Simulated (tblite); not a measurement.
# Nudged elastic band of CH$_{7}$Si (charge −1)

System: CH$_{7}$Si, charge −1, SMILES C[SiH4-].
Method: GFN2-xTB climbing-image nudged elastic band, gas phase (tblite 0.8.0).

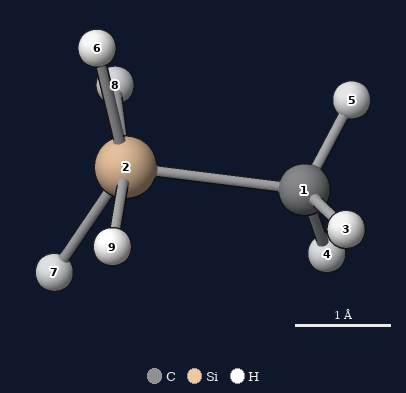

The structure as given in the input (ball-and-stick view, seen at a tilt; atoms are numbered from 1 in the order of the input).

The input:
```
{"job": {"xc": "GFN2-xTB", "basis": "xTB", "kind": "neb"}, "charge": -1, "multiplicity": 1}
C      1.060143    -0.172434    -0.024427
Si    -0.816972     0.136456     0.011244
H      1.302839    -1.231024    -0.065688
H      1.511020     0.301259    -0.892729
H      1.542083     0.242561     0.857002
H     -1.352916    -0.088116     1.402944
H     -1.329980     0.543053    -1.349613
H     -0.661224     1.694605     0.365614
H     -1.221170    -1.377070    -0.343152
```

The first line tells a small driver script what to run in tblite; the rest is the geometry in Å.

Machine: 1 CPU thread, shared host.

Run as:
```bash
OMP_NUM_THREADS=1 python <driver script> task.json out
```

The program's output:
```
image   E - E0 / eV
  0       0.0000
  1       0.0237
  2       0.0785
  3       0.1711
  4       0.2368
  5       0.2282
  6       0.2066
```

Results in brief:

```tsv
quantity	value
outcome	converged
forward barrier	0.237 eV
wall time	0.55 s
peak memory	0.19 GiB
```

Hardware used: one thread of Intel Xeon Platinum 8488C. The machine was shared with other jobs.
